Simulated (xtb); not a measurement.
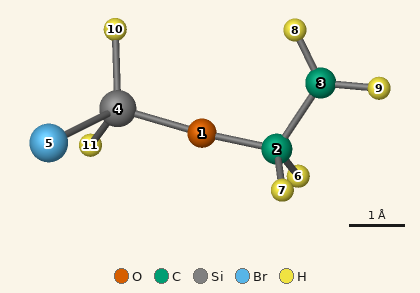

The structure as given in the input (ball-and-stick view, seen at a tilt; atoms are numbered from 1 in the order of the input). Bond lengths as drawn: Br–Si 2.24 Å, C–C 1.48 Å, C–H 1.08 to 1.11 Å, C–O 1.40 Å, H–Si 1.44 Å and O–Si 1.61 Å.

**Calculation of the molecule and its ions, with input and output: C2H6BrOSi**

C2H6BrOSi, multiplicity 2, computed with GFN1-xTB (xtb 6.7.1).

The geometry was optimised with GFN1-xTB.

The program's output
```
* xtb version 6.7.1
   ID    Z sym.   atoms
    1    8 O      1
    2    6 C      2, 3
    3   14 Si     4
    4   35 Br     5
    5    1 H      6-11

           -------------------------------------------------
          |                Calculation Setup                |
           -------------------------------------------------

          program call               : xtb --vipea --gfn 1 --acc 1000 -- struc.xyz
          coordinate file            : struc.xyz
          omp threads                :                     1

           -------------------------------------------------
          |                 G F N 1 - x T B                 |
           -------------------------------------------------

      * Hamiltonian:
        H0-scaling (s, p, d)           1.850000    2.250000    2.000000
        zeta-weighting                 0.000000
      * Dispersion:
        s8                             2.400000
        a1                             0.630000
        a2                             5.000000
        s9                             0.000000
      * Repulsion:
        kExp                           1.500000
        rExp                           1.000000
      * Coulomb:
        alpha                          2.000000
        third order                    atomic
        anisotropic                    false
      * Halogen bond correction:
        rad-scale                      1.300000
        damping                        0.440000

          ...................................................
          :                      SETUP                      :
          :.................................................:
          :  # basis functions                  44          :
          :  # atomic orbitals                  42          :
          :  # shells                           24          :
          :  # electrons                        31          :
          :  # halogen bonds                     1          :
          :  max. iterations                   250          :
          :  Hamiltonian                  GFN1-xTB          :
          :  restarted?                      false          :
          :  GBSA solvation                  false          :
          :  PC potential                    false          :
          :  electronic temp.          300.0000000     K    :
          :  accuracy                 1000.0000000          :
          :  -> integral cutoff          0.2000000E+02      :
          :  -> integral neglect         0.1000000E-04      :
          :  -> SCF convergence          0.1000000E-02 Eh   :
          :  -> wf. convergence          0.2000000E-01 e    :
          :  Broyden damping             0.4000000          :
          :  net charge                          0          :
          :  unpaired electrons                  1          :
          ...................................................

 iter      E             dE          RMSdq      gap      omega  full diag
   1    -18.0035516 -0.180036E+02  0.767E+00    4.57       0.0  T
   2    -18.0737959 -0.702443E-01  0.455E+00    4.45       1.0  T
   3    -18.0175155  0.562804E-01  0.271E+00    4.61       1.0  T
   4    -18.1084763 -0.909608E-01  0.446E-01    4.99       1.0  T
   5    -18.1112279 -0.275167E-02  0.666E-02    4.96       1.0  T
   6    -18.1112477 -0.197286E-04  0.161E-02    4.96       1.9  T
   7    -18.1112482 -0.478676E-06  0.769E-03    4.96       3.9  T

   *** convergence criteria satisfied after 7 iterations ***

         #    Occupation            Energy/Eh            Energy/eV
      -------------------------------------------------------------
         1        2.0000           -0.7828214             -21.3017
       ...           ...                  ...                  ...
        10        2.0000           -0.4971581             -13.5284
        11        2.0000           -0.4910929             -13.3633
        12        2.0000           -0.4466563             -12.1541
        13        2.0000           -0.4409674             -11.9993
        14        2.0000           -0.4299851             -11.7005
        15        2.0000           -0.4227593             -11.5039
        16        1.0000           -0.3519743              -9.5777 (HOMO)
        17                         -0.1697845              -4.6201 (LUMO)
        18                         -0.1646218              -4.4796
        19                         -0.1294053              -3.5213
        20                         -0.1248998              -3.3987
        21                         -0.1069222              -2.9095
       ...                                ...                  ...
        42                          1.5091016              41.0647
      -------------------------------------------------------------
                  HL-Gap            0.1821898 Eh            4.9576 eV
             Fermi-level           -0.3241231 Eh           -8.8198 eV

 SCC (total)                   0 d,  0 h,  0 min,  0.025 sec
 SCC setup                      ...        0 min,  0.000 sec (  0.647%)
 Dispersion                     ...        0 min,  0.000 sec (  0.268%)
 classical contributions        ...        0 min,  0.000 sec (  0.143%)
 integral evaluation            ...        0 min,  0.006 sec ( 24.456%)
 iterations                     ...        0 min,  0.006 sec ( 24.776%)
 molecular gradient             ...        0 min,  0.012 sec ( 47.944%)
 printout                       ...        0 min,  0.000 sec (  1.638%)

         :::::::::::::::::::::::::::::::::::::::::::::::::::::
         ::                     SUMMARY                     ::
         :::::::::::::::::::::::::::::::::::::::::::::::::::::
         :: total energy             -17.967349450362 Eh    ::
         :: gradient norm              0.000105096922 Eh/a0 ::
         :: HOMO-LUMO gap              4.957636791908 eV    ::
         ::.................................................::
         :: SCC energy               -18.111248152750 Eh    ::
         :: -> electrostatic           0.033902988809 Eh    ::
         :: repulsion energy           0.147783813609 Eh    ::
         :: dispersion energy         -0.003885111158 Eh    ::
         :: halogen bond corr.        -0.000000000063 Eh    ::
         :: add. restraining           0.000000000000 Eh    ::
         :: total charge               0.000000000000 e     ::
         :::::::::::::::::::::::::::::::::::::::::::::::::::::

           -------------------------------------------------
          |        vertical delta SCC IP calculation        |
           -------------------------------------------------

 iter      E             dE          RMSdq      gap      omega  full diag
   1    -17.5393636 -0.175394E+02  0.270E+00    1.93       0.0  T
   2    -16.7725241  0.766840E+00  0.636E+00    0.14       1.0  T
   3    -17.5552771 -0.782753E+00  0.193E+00    1.20       1.0  T
   4    -17.5830643 -0.277873E-01  0.144E+00    0.83       1.0  T
   5    -17.6046134 -0.215490E-01  0.950E-01    0.17       1.0  T
   6    -16.9495398  0.655074E+00  0.540E+00    0.20       1.0  T
   7    -16.9685152 -0.189754E-01  0.529E+00    0.20       1.0  T
   8    -17.0869228 -0.118408E+00  0.493E+00    0.41       1.0  T
   9    -17.5932968 -0.506374E+00  0.118E+00    0.37       1.0  T
  10    -17.5933618 -0.650201E-04  0.117E+00    0.46       1.0  T
  11    -17.6024630 -0.910120E-02  0.922E-01    0.26       1.0  T
  12    -17.6251133 -0.226503E-01  0.154E-01    0.09       1.0  T
  13    -17.6243542  0.759120E-03  0.215E-01    0.10       1.0  T
  14    -17.6241376  0.216533E-03  0.245E-01    0.08       1.0  T
  15    -17.6218901  0.224754E-02  0.370E-01    0.12       1.0  T
  16    -17.6254224 -0.353235E-02  0.821E-02    0.09       1.0  T
  17    -17.6251211  0.301362E-03  0.130E-01    0.10       1.0  T
  18    -17.6255219 -0.400792E-03  0.427E-02    0.09       1.0  T
     SCC iter.                  ...        0 min,  0.013 sec
     gradient                   ...        0 min,  0.008 sec
------------------------------------------------------------------------
empirical IP shift (eV):    4.8455
delta SCC IP (eV):    8.3718
------------------------------------------------------------------------
           -------------------------------------------------
          |        vertical delta SCC EA calculation        |
           -------------------------------------------------

 iter      E             dE          RMSdq      gap      omega  full diag
   1    -18.2669540 -0.182670E+02  0.418E+00    6.69       0.0  T
   2    -18.3075706 -0.406166E-01  0.208E+00    2.91       1.0  T
   3    -18.3127188 -0.514818E-02  0.828E-01    1.28       1.0  T
   4    -18.3129918 -0.273055E-03  0.241E-01    0.75       1.0  T
   5    -18.3130208 -0.289447E-04  0.100E-01    0.87       1.0  T
   6    -18.3130675 -0.466918E-04  0.348E-02    0.92       1.0  T
     SCC iter.                  ...        0 min,  0.003 sec
     gradient                   ...        0 min,  0.007 sec
------------------------------------------------------------------------
empirical EA shift (eV):    4.8455
delta SCC EA (eV):    0.6463
------------------------------------------------------------------------
           -------------------------------------------------
          |                Property Printout                |
           -------------------------------------------------

    * Orbital Energies and Occupations

         #    Occupation            Energy/Eh            Energy/eV
      -------------------------------------------------------------
         1        2.0000           -0.5958588             -16.2141
       ...           ...                  ...                  ...
         4        2.0000           -0.4056835             -11.0392
         5        2.0000           -0.3954827             -10.7616
         6        2.0000           -0.3948950             -10.7456
         7        2.0000           -0.3663291              -9.9683
         8        2.0000           -0.3215667              -8.7503
         9        2.0000           -0.3122337              -8.4963
        10        2.0000           -0.3041503              -8.2764
        11        2.0000           -0.2954038              -8.0383
        12        2.0000           -0.2865769              -7.7982
        13        2.0000           -0.2724211              -7.4130
        14        2.0000           -0.2389123              -6.5011
        15        2.0000           -0.2325638              -6.3284
        16        2.0000           -0.0622340              -1.6935 (HOMO)
        17                         -0.0284565              -0.7743 (LUMO)
        18                         -0.0201105              -0.5472
        19                          0.0158304               0.4308
        20                          0.0535305               1.4566
        21                          0.0598195               1.6278
        22                          0.0802489               2.1837
        23                          0.0910286               2.4770
        24                          0.0958017               2.6069
        25                          0.1073337               2.9207
        26                          0.1209800               3.2920
        27                          0.1410630               3.8385
       ...                                ...                  ...
        42                          1.6570466              45.0905
      -------------------------------------------------------------
                  HL-Gap            0.0337775 Eh            0.9191 eV
             Fermi-level           -0.0453454 Eh           -1.2339 eV

  Mulliken/CM5 charges         n(s)   n(p)   n(d)
     1O    -0.36472 -0.42665   1.612  4.753  0.000
     2C     0.30422  0.23130   0.958  2.738  0.000
     3C    -0.80471 -0.90865   0.985  3.820  0.000
     4Si    0.28991  0.05500   1.091  1.661  0.959
     5Br   -0.14154 -0.08525   1.920  5.233 -0.012
     6H    -0.06063  0.00062   1.061  0.000  0.000
     7H    -0.05957  0.00171   1.060  0.000  0.000
     8H     0.02169  0.07743   0.978  0.000  0.000
     9H     0.00431  0.05705   0.996  0.000  0.000
    10H    -0.08522  0.00786   1.085  0.000  0.000
    11H    -0.10373 -0.01042   1.104  0.000  0.000

Wiberg/Mayer (AO) data.
largest (>0.10) Wiberg bond orders for each atom

 ---------------------------------------------------------------------------
     #   Z sym  total        # sym  WBO       # sym  WBO       # sym  WBO
 ---------------------------------------------------------------------------
     1   8 O    2.488 --     4 Si   1.597     2 C    0.830
     2   6 C    3.819 --     3 C    1.019     6 H    0.967     7 H    0.967
                             1 O    0.830
     3   6 C    3.097 --     2 C    1.019     8 H    0.985     9 H    0.983
     4  14 Si   4.842 --     1 O    1.597     5 Br   1.293    10 H    0.941
                            11 H    0.939
     5  35 Br   1.358 --     4 Si   1.293
     6   1 H    1.041 --     2 C    0.967
     7   1 H    1.039 --     2 C    0.967
     8   1 H    0.998 --     3 C    0.985
     9   1 H    1.002 --     3 C    0.983
    10   1 H    0.991 --     4 Si   0.941
    11   1 H    0.989 --     4 Si   0.939
 ---------------------------------------------------------------------------

Topologies differ in total number of bonds
Writing topology from bond orders to xtbtopo.mol

 dipole moment from electron density (au)
     X       Y       Z
  -1.5381   0.0479  -1.3018  total (Debye):    5.123

           -------------------------------------------------
          | TOTAL ENERGY              -18.169168778874 Eh   |
          | GRADIENT NORM               0.069691519388 Eh/α |
          | HOMO-LUMO GAP               0.919132557397 eV   |
           -------------------------------------------------

------------------------------------------------------------------------
------------------------------------------------------------------------
 total:
 *  cpu-time:     0 d,  0 h,  0 min,  0.077 sec
 * ratio c/w:     0.965 speedup
 SCF:
 *  cpu-time:     0 d,  0 h,  0 min,  0.064 sec
 * ratio c/w:     0.968 speedup
```

Standard error
```
normal termination of xtb
```

This output came from the following input.

The input (struc.xyz)
```
11
C2H6BrOSi
O     -0.43050     0.10100    -0.21500
C     -0.17125     0.15786     1.16370
C      1.13924    -0.42154     1.51864
Si    -0.61972    -0.01677    -1.80474
Br    -0.38896     1.97736    -2.80421
H     -0.98152    -0.36783     1.70373
H     -0.22501     1.21265     1.49480
H      1.79121    -0.81193     0.75721
H      1.45148    -0.43551     2.54916
H      0.39587    -0.90227    -2.32157
H     -1.96084    -0.49301    -2.04173
```

File .CHRG
```
0
```

File .UHF
```
1
```

Launched with:
```bash
xtb --vipea --gfn 1 --acc 1000 -- struc.xyz > out.txt 2> xtb.err
```

Summary

| quantity | value |
| --- | --- |
| outcome | converged |
| electrons treated | 31 |
| total energy | −17.967349 hartree |
| dispersion energy | −0.003885 hartree |
| basis functions | 44 |
| hardware | 1 thread of Intel Xeon @ 2.50GHz (Skylake/Cascade Lake), 189 GiB of memory available, shared host |
| peak memory | 0.07 GiB |

Settings chosen away from the usual ones: method = gfn1-xtb; task = vipea; x = {"accuracy": 1000}; geo = {"prev": "A"}. These settings are looser than, or depart from, a standard set-up, so the numbers are not reference values for this system. The record of the run, not the program, notes: no spin polarisation: high-spin states lie too high.
